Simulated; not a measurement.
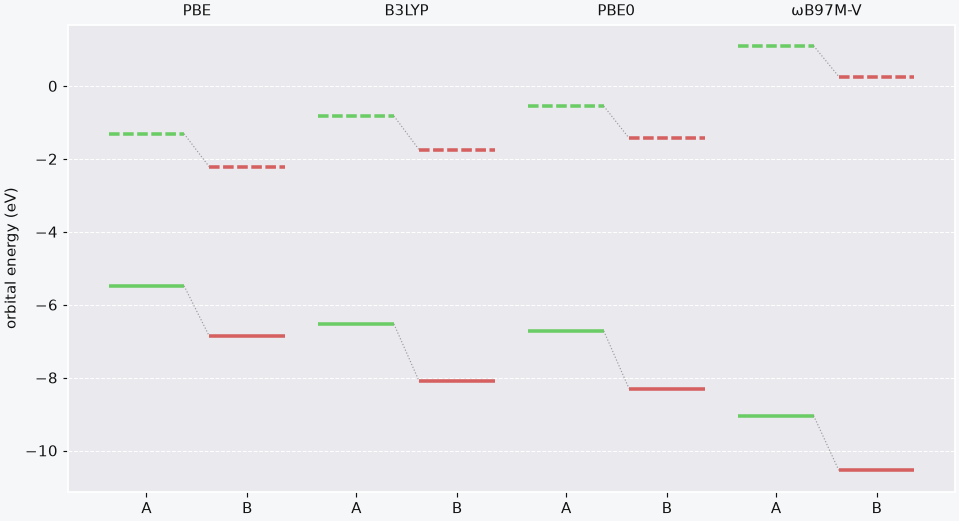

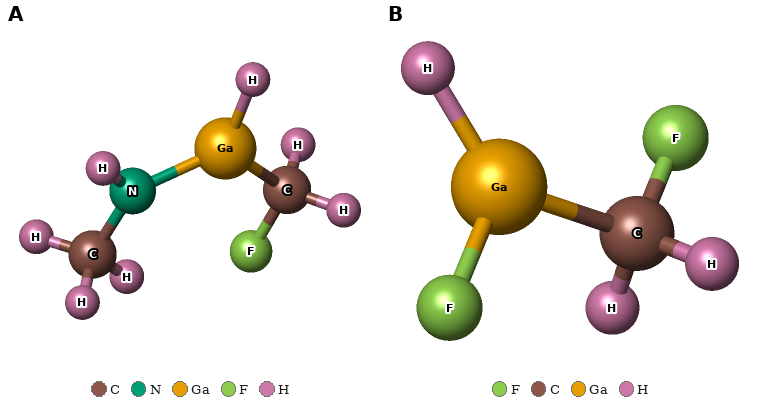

One change: A, C₂H₇FGaN (SMILES C[NH][GaH][CH2]F), becomes B, CH₃F₂Ga (SMILES F[CH2][GaH][F]). CH₄N (bound through N) on Ga is replaced by F. HOMO (solid) and LUMO (dashed) computed in def2-TZVPP at PBE0-D4/def2-TZVP geometries, both minima by their frequencies, gas phase. Empty levels above zero depend strongly on the basis.

**What does the change do to HOMO and LUMO?**

PBE: the HOMO falls by 1.38 eV, the LUMO falls by 0.91 eV, and the separation goes from 4.17 to 4.64 eV. B3LYP: the HOMO falls by 1.57 eV, the LUMO falls by 0.92 eV, and the separation goes from 5.71 to 6.35 eV. PBE0: the HOMO falls by 1.58 eV, the LUMO falls by 0.88 eV, and the separation goes from 6.17 to 6.87 eV. ωB97M-V: the HOMO falls by 1.50 eV, the LUMO falls by 0.84 eV, and the separation goes from 10.15 to 10.80 eV.

**Do the functionals agree on the effect?**

They agree on the direction for both levels; the HOMO shift lies between −1.58 and −1.38 eV and the LUMO shift between −0.92 and −0.84 eV, while the separations themselves differ by up to 6.2 eV between functionals.

Known limits of this run: one conformer of each flexible molecule.
